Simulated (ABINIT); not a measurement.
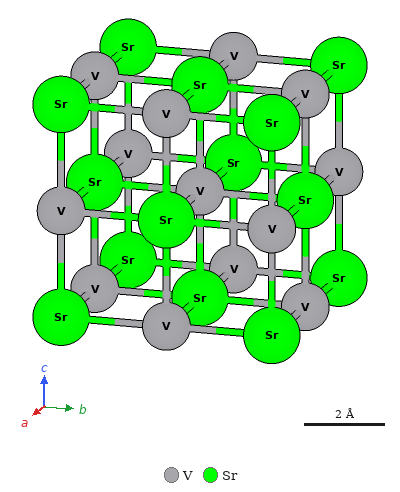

Figure 1. The structure as given in the input (ball-and-stick view of the cell 4 times as large as that of the calculation, set on its symmetry axes, seen slightly off an axis). An atom can appear more than once, as a periodic image.

**Hubbard response calculation, with input and output: SrV (part 1 of 3)**

System: SrV (Fm-3m, 2 atoms in the cell).
Method: Kohn-Sham DFT of a periodic cell, LDA-Teter, DFT+U, JTH PAW LDA v2.0, spin-polarised (ABINIT 10.8.3).

The structure was made by swapping elements on the sites of another compound; it need not be a known phase.

### Log
```
.Version 10.8.3 of ABINIT
 DATASET    1 : space group P1 (#  1); Bravais aP (primitive triclinic)
================================================================================
 Values of the parameters that define the memory need for DATASET  1.
     intxc =       0    ionmov =       0      iscf =      17    lmnmax =      18
     lnmax =       6     mgfft =      30  mpssoang =       3    mqgrid =    3001
     natom =       2  nloc_mem =       2    nspden =       2   nspinor =       1
    nsppol =       2      nsym =       1    n1xccc =       1    ntypat =       2
    occopt =       3   xclevel =       1
       mpw =         833          nfft =       27000          nkpt =          36
 PAW method is used; the additional fine FFT grid is defined by:
   mgfftf=        40    nfftf =     64000
================================================================================
================================================================================

 DATASET    2 : space group P1 (#  1); Bravais aP (primitive triclinic)
================================================================================
 Values of the parameters that define the memory need for DATASET  2.
     intxc =       0    ionmov =       0      iscf =      17    lmnmax =      18
     lnmax =       6     mgfft =      30  mpssoang =       3    mqgrid =    3001
     natom =       2  nloc_mem =       2    nspden =       2   nspinor =       1
    nsppol =       2      nsym =       1    n1xccc =       1    ntypat =       2
    occopt =       3   xclevel =       1
       mpw =         833          nfft =       27000          nkpt =          36
 PAW method is used; the additional fine FFT grid is defined by:
   mgfftf=        40    nfftf =     64000
================================================================================
================================================================================

 DATASET    3 : space group P1 (#  1); Bravais aP (primitive triclinic)
================================================================================
 Values of the parameters that define the memory need for DATASET  3.
     intxc =       0    ionmov =       0      iscf =      17    lmnmax =      18
     lnmax =       6     mgfft =      30  mpssoang =       3    mqgrid =    3001
     natom =       2  nloc_mem =       2    nspden =       2   nspinor =       1
    nsppol =       2      nsym =       1    n1xccc =       1    ntypat =       2
    occopt =       3   xclevel =       1
       mpw =         833          nfft =       27000          nkpt =          36
 PAW method is used; the additional fine FFT grid is defined by:
   mgfftf=        40    nfftf =     64000
================================================================================
================================================================================

--------------------------------------------------------------------------------
------------- Echo of variables that govern the present computation ------------
--------------------------------------------------------------------------------
 -outvars: echo values of preprocessed input variables --------
            acell      1.0000000000E+00  1.0000000000E+00  1.0000000000E+00 Bohr
              amu      5.09415000E+01  8.76200000E+01
         atvshift1      -0.00367   -0.00367   -0.00367   -0.00367   -0.00367
                         0.00367    0.00367    0.00367    0.00367    0.00367
                         0.00000    0.00000    0.00000    0.00000    0.00000
                         0.00000    0.00000    0.00000    0.00000    0.00000
         atvshift2       0.00184    0.00184    0.00184    0.00184    0.00184
                        -0.00184   -0.00184   -0.00184   -0.00184   -0.00184
                         0.00000    0.00000    0.00000    0.00000    0.00000
                         0.00000    0.00000    0.00000    0.00000    0.00000
         atvshift3       0.00367    0.00367    0.00367    0.00367    0.00367
                        -0.00367   -0.00367   -0.00367   -0.00367   -0.00367
                         0.00000    0.00000    0.00000    0.00000    0.00000
                         0.00000    0.00000    0.00000    0.00000    0.00000
           diemix      4.50000000E-01
        dmatpuopt           3
             ecut      1.50000000E+01 Hartree
           irdwfk           1
           jdtset        1    2    3
           kptopt           2
         kptrlatt        4    0    0      0    4    0      0    0    4
          kptrlen      2.98864660E+01
            lpawu           2      -1
         macro_uj        4
            natom           2
            nband          16
        natvshift        5
           ndtset           3
            ngfft          30      30      30
          ngfftdg          40      40      40
             nkpt          36
           nspden           2
           nsppol           2
            nstep         120
             nsym           1
           ntypat           2
           occopt           3
        pawecutdg      3.00000000E+01 Hartree
           pawujv1    -3.6749322176E-03 Hartree
           pawujv2     1.8374661088E-03 Hartree
           pawujv3     3.6749322176E-03 Hartree
           prtden           0
        prtebands           0
           prteig           0
            prtwf           0
            rprim      0.0000000000E+00  5.2832306915E+00  5.2832306915E+00
                       5.2832306915E+00  0.0000000000E+00  5.2832306915E+00
                       5.2832306915E+00  5.2832306915E+00  0.0000000000E+00
          spgroup           1
           spinat      0.0000000000E+00  0.0000000000E+00  2.0000000000E+00
                       0.0000000000E+00  0.0000000000E+00  0.0000000000E+00
           tolvrs      1.00000000E-09
           tsmear      7.34986444E-03 Hartree
            typat      1  2
            upawu      7.34986444E-02  0.00000000E+00 Hartree
          usepawu           1
           useylm           1
           xangst      2.7957652800E+00  2.7957652800E+00  2.7957652800E+00
                       0.0000000000E+00  0.0000000000E+00  0.0000000000E+00
            xcart      5.2832306915E+00  5.2832306915E+00  5.2832306915E+00
                       0.0000000000E+00  0.0000000000E+00  0.0000000000E+00
             xred      5.0000000000E-01  5.0000000000E-01  5.0000000000E-01
                       0.0000000000E+00  0.0000000000E+00  0.0000000000E+00
            znucl       23.00000   38.00000

================================================================================

 chkinp: Checking input parameters for consistency, jdtset=   1.

 chkinp: Checking input parameters for consistency, jdtset=   2.

 chkinp: Checking input parameters for consistency, jdtset=   3.

================================================================================
== DATASET  1 ==================================================================

--- !DatasetInfo
iteration_state: {dtset: 1, }
dimensions: {natom: 2, nkpt: 36, mband: 16, nsppol: 2, nspinor: 1, nspden: 2, mpw: 833, }
cutoff_energies: {ecut:  15.0, pawecutdg:  30.0, }
electrons: {nelect:   2.30000000E+01, charge:   0.00000000E+00, occopt:   3.00000000E+00, tsmear:   7.34986444E-03, }
meta: {optdriver: 0, ionmov: 0, optcell: 0, iscf: 17, paral_kgb: 0, }
...

 Exchange-correlation functional for the present dataset will be:
  LDA: new Teter (4/93) with spin-polarized option - ixc=1
  S. Goedecker, M. Teter, J. Huetter, PRB 54, 1703 (1996)

 Real(R)+Recip(G) space primitive vectors, cartesian coordinates (Bohr,Bohr^-1):
 R(1)=  0.0000000  5.2832307  5.2832307  G(1)= -0.0946391  0.0946391  0.0946391
 R(2)=  5.2832307  0.0000000  5.2832307  G(2)=  0.0946391 -0.0946391  0.0946391
 R(3)=  5.2832307  5.2832307  0.0000000  G(3)=  0.0946391  0.0946391 -0.0946391
 Unit cell volume ucvol=  2.9493663E+02 bohr^3
 Angles (23,13,12)=  6.00000000E+01  6.00000000E+01  6.00000000E+01 degrees

 Coarse grid specifications (used for wave-functions):

 getcut: wavevector=  0.0000  0.0000  0.0000  ngfft=  30  30  30
         ecut(hartree)=     15.000   => boxcut(ratio)=   2.30557

 getcut : COMMENT -
  Note that boxcut > 2.2 ; recall that boxcut=Gcut(box)/Gcut(sphere) = 2
  is sufficient for exact treatment of convolution.
  Such a large boxcut is a waste : you could raise ecut
  e.g. ecut=   19.933665 Hartrees makes boxcut=2

 Fine grid specifications (used for densities):

 getcut: wavevector=  0.0000  0.0000  0.0000  ngfft=  40  40  40
         ecut(hartree)=     30.000   => boxcut(ratio)=   2.17130

--- Pseudopotential description ------------------------------------------------
- pspini: atom type   1  psp file is ./V.LDA_PW-JTH.xml
 Pseudopotential format is: paw10
 basis_size (lnmax)=  6 (lmn_size= 18), orbitals=   0   0   1   1   2   2
 Spheres core radius: rc_sph= 2.21062609
 Shapefunction is BESSEL type: shapef(r,l)=aa(1,l)*jl(q(1,l)*r)+aa(2,l)*jl(q(2,l)*r)
 Radius for shape functions =  2.01138968
 Compensation charge density is not taken into account in XC energy/potential

- pspini: atom type   2  psp file is ./Sr.LDA_PW-JTH.xml
 Pseudopotential format is: paw10
 basis_size (lnmax)=  6 (lmn_size= 18), orbitals=   0   0   1   1   2   2
 Spheres core radius: rc_sph= 2.20669967
 Shapefunction is SIN type: shapef(r)=[sin(pi*r/rshp)/(pi*r/rshp)]**2
 Radius for shape functions =  1.70850426
 Compensation charge density is not taken into account in XC energy/potential

   1.03923291E+03                                ecore*ucvol(ha*bohr**3)
--------------------------------------------------------------------------------

-inwffil : will read wavefunctions from disk file runi_DS1_WFK

 ******************************************
 DFT+U Method used: FLL
 ******************************************

================================================================================

--- !BeginCycle
iteration_state: {dtset: 1, }
solver: {iscf: 17, nstep: 120, nline: 4, wfoptalg: 10, }
tolerances: {tolvrs: 1.00E-09, }
...

     iter   Etot(hartree)      deltaE(h)  residm     nres2   difmagsph maxmagsph
 ETOT  1  -103.14594421807    -1.031E+02 5.228E-05 1.142E-01 2.732E+00 2.732E+00
 ETOT  2  -103.14594827430    -4.056E-06 2.682E-05 4.961E-02 6.600E-02 2.666E+00
 ETOT  3  -103.14590327754     4.500E-05 2.468E-05 2.132E-02 5.267E-02 2.719E+00
 ETOT  4  -103.14590382355    -5.460E-07 1.054E-05 3.014E-03 5.333E-03 2.713E+00
 ETOT  5  -103.14591092330    -7.100E-06 3.406E-05 2.885E-04 2.486E-03 2.716E+00
 ETOT  6  -103.14591247585    -1.553E-06 8.008E-06 2.250E-05 1.253E-03 2.715E+00
 ETOT  7  -103.14591285781    -3.820E-07 6.616E-05 2.362E-06 6.551E-04 2.715E+00
 ETOT  8  -103.14591287190    -1.409E-08 8.649E-06 4.468E-07 2.263E-04 2.716E+00
 ETOT  9  -103.14591287629    -4.390E-09 4.446E-05 7.014E-08 1.980E-04 2.716E+00
 ETOT 10  -103.14591287646    -1.694E-10 9.174E-06 5.281E-09 1.570E-05 2.716E+00
 ETOT 11  -103.14591287648    -2.096E-11 3.220E-05 2.034E-09 7.793E-06 2.716E+00
 ETOT 12  -103.14591287649    -3.851E-12 8.757E-06 5.795E-10 3.641E-07 2.716E+00

 At SCF step   12       nres2   =  5.80E-10 < tolvrs=  1.00E-09 =>converged.

 Cartesian components of stress tensor (hartree/bohr^3)
  sigma(1 1)= -5.73582349E-04  sigma(3 2)=  9.85788691E-10
  sigma(2 2)= -5.73581281E-04  sigma(3 1)= -8.36857439E-10
  sigma(3 3)= -5.73581841E-04  sigma(2 1)= -1.46908310E-10

--- !ResultsGS
iteration_state: {dtset: 1, }
comment   : Summary of ground state results
lattice_vectors:
- [  0.0000000,   5.2832307,   5.2832307, ]
- [  5.2832307,   0.0000000,   5.2832307, ]
- [  5.2832307,   5.2832307,   0.0000000, ]
lattice_lengths: [   7.47162,    7.47162,    7.47162, ]
lattice_angles: [ 60.000,  60.000,  60.000, ] # degrees, (23, 13, 12)
lattice_volume:   2.9493663E+02
convergence: {deltae: -3.851E-12, res2:  5.795E-10, residm:  8.757E-06, diffor: null, }
etotal    :  -1.03145913E+02
entropy   :   0.00000000E+00
fermie    :   2.77931654E-01
cartesian_stress_tensor: # hartree/bohr^3
- [ -5.73582349E-04,  -1.46908310E-10,  -8.36857439E-10, ]
- [ -1.46908310E-10,  -5.73581281E-04,   9.85788691E-10, ]
- [ -8.36857439E-10,   9.85788691E-10,  -5.73581841E-04, ]
pressure_GPa:   1.6875E+01
xred      :
- [  5.0000E-01,   5.0000E-01,   5.0000E-01,  V]
- [  0.0000E+00,   0.0000E+00,   0.0000E+00, Sr]
cartesian_forces: # hartree/bohr
- [ -3.45470303E-09,  -2.12324801E-09,  -3.00702292E-10, ]
- [  3.45470303E-09,   2.12324801E-09,   3.00702292E-10, ]
force_length_stats: {min:   4.06615015E-09, max:   4.06615015E-09, mean:   4.06615015E-09, }
...

 Integrated electronic and magnetization densities in atomic spheres:
 ------------------------------------------------------------------------------------------------------------
 Radius=ratsph(iatom), smearing ratsm=  0.0000. Diff(up-dn)=approximate z local magnetic moment.
    Atom    Radius    up_density   dn_density  Total(up+dn)  Diff(up-dn)
    1  V   2.21063     7.010179     4.294379     11.304558     2.715801
    2 Sr   2.20670     3.799677     3.672941      7.472618     0.126736
 ------------------------------------------------------------------------------------------------------------
  Sum:                10.809856     7.967319     18.777176     2.842537
 Total magnetization (from the atomic spheres):                2.842537
 Total magnetization (exact up - dn):                          3.577901

 ---------- DFT+U DATA ---------------------------------------------------

 ====== For Atom     1, occupations for correlated orbitals. lpawu =   2

 Atom   1. Occ. for lpawu and for spin  1 =   2.85759
 Atom   1. Occ. for lpawu and for spin  2 =   0.20251
 => On atom   1,  local Mag. for lpawu is       -2.655079

 == Occupation matrix for correlated orbitals:

 Occupation matrix for spin  1
     0.48572   -0.00000    0.00000    0.00000    0.00000
    -0.00000    0.48572   -0.00000   -0.00000   -0.00000
     0.00000   -0.00000    0.70022    0.00000    0.00000
     0.00000   -0.00000    0.00000    0.48572   -0.00000
     0.00000   -0.00000    0.00000   -0.00000    0.70022

 Occupation matrix for spin  2
     0.06200   -0.00000    0.00000    0.00000    0.00000
    -0.00000    0.06200    0.00000    0.00000   -0.00000
     0.00000    0.00000    0.00825   -0.00000    0.00000
     0.00000    0.00000   -0.00000    0.06200   -0.00000
     0.00000   -0.00000    0.00000   -0.00000    0.00825

 ---------- calculate U, (J) start ----------

 All pawujat  ok and equal to   1
 macro_uj=4 and nspden=2, Hunds J determination -- L. MacEnulty August 2021

*********************************************************************
************************  Linear Response J  ************************

 Info printed for perturbed atom:    1

  Perturbations         Magnetizations
 --------------- -----------------------------
    beta  [eV]     Unscreened      Screened
 --------------- -----------------------------
   0.0000000000   2.5801615478   2.5801615478
  -0.1000000000   2.6224265292   2.6550764680

                    Scalar response functions:
                    Chi0 [eV^-1]:     -0.93922
                    Chi [eV^-1]:      -0.74915
```

Cost: the ABINIT run behind this (2 atoms in its input) took 2.5 min on one thread of Arm Neoverse V1. The host was shared with other jobs, which can slow a run.
